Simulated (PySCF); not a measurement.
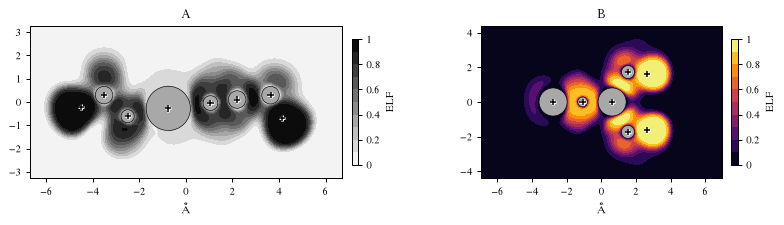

The ELF of 2 systems, each on a plane through atoms (crosses mark nuclei in the plane; grey discs cover the cores).

Theory: B3LYP/def2-SVPD, SCF density, gas phase (PySCF).

System 1: C$_{4}$H$_{12}$Al$_{2}$O, the plane of atoms C6, Al5 and C7. Geometry: PBE0-D3(BJ)/def2-SVP.

```xyz
19

Al    0.5960   -1.5018    0.5343
C     0.8291   -1.6720    2.4690
C     0.9936   -2.9316   -0.7387
O     0.0043   -0.0221   -0.0729
Al   -0.5957    1.4934   -0.5745
C    -2.5329    1.7612   -0.5735
C     0.6999    2.8509   -1.1223
H     1.4855   -0.8769    2.8621
H     1.2613   -2.6408    2.7658
H    -0.1357   -1.5635    2.9940
H     0.0678   -3.3040   -1.2107
H     1.6360   -2.5715   -1.5598
H     1.4937   -3.7940   -0.2701
H    -2.9621    1.5399    0.4186
H    -2.8270    2.7871   -0.8458
H    -3.0254    1.0746   -1.2834
H     0.2347    3.8146   -1.3831
H     1.2759    2.5108   -2.0002
H     1.4382    3.0393   -0.3242
```

System 2: C$_{3}$H$_{6}$CuNO (Cu(NCMe)(OMe)), the plane of atoms C3, C4 and H5. Geometry: PBE0-D3(BJ)/def2-SVP.

```yaml
atoms:
  - { symbol: Cu, position_ang: [0.0678, -0.3432, -0.8719] }
  - { symbol: N, position_ang: [0.0751, -0.4378, 0.9502] }
  - { symbol: C, position_ang: [0.0722, -0.4907, 2.1055] }
  - { symbol: C, position_ang: [0.0671, -0.5592, 3.5507] }
  - { symbol: H, position_ang: [0.0510, -1.6100, 3.8751] }
  - { symbol: H, position_ang: [-0.8237, -0.0518, 3.9489] }
  - { symbol: H, position_ang: [0.9668, -0.0735, 3.9560] }
  - { symbol: O, position_ang: [0.0679, -0.3637, -2.6507] }
  - { symbol: C, position_ang: [-0.0739, 0.7104, -3.4893] }
  - { symbol: H, position_ang: [-1.0344, 1.2681, -3.3722] }
  - { symbol: H, position_ang: [-0.0497, 0.3878, -4.5545] }
  - { symbol: H, position_ang: [0.7293, 1.4810, -3.3967] }
```

Question: Match each panel to its system.

Answer: Panel A is system 2, C$_{3}$H$_{6}$CuNO: the plane holds Cu, N, C, H and O. C–N (1.16 Å): the ELF peaks at about 0.85 between the atoms (a short, multiple covalent bond). Panel B is system 1, C$_{4}$H$_{12}$Al$_{2}$O: the plane holds Al, O, C and H. Al–O (1.71 Å): the ELF peaks at about 0.85 in the valence shell of O, 0.6 Å from its nucleus, and is about 0.35 at the midpoint.

Of two timed runs behind this (TDDFT B3LYP/def2-SVPD; inputs of 12 to 19 atoms), the shorter took 44 s of wall time and the longer 78 s, on one thread of Arm Neoverse V1 or Arm Neoverse V2. The hosts were shared, so the times are rough.
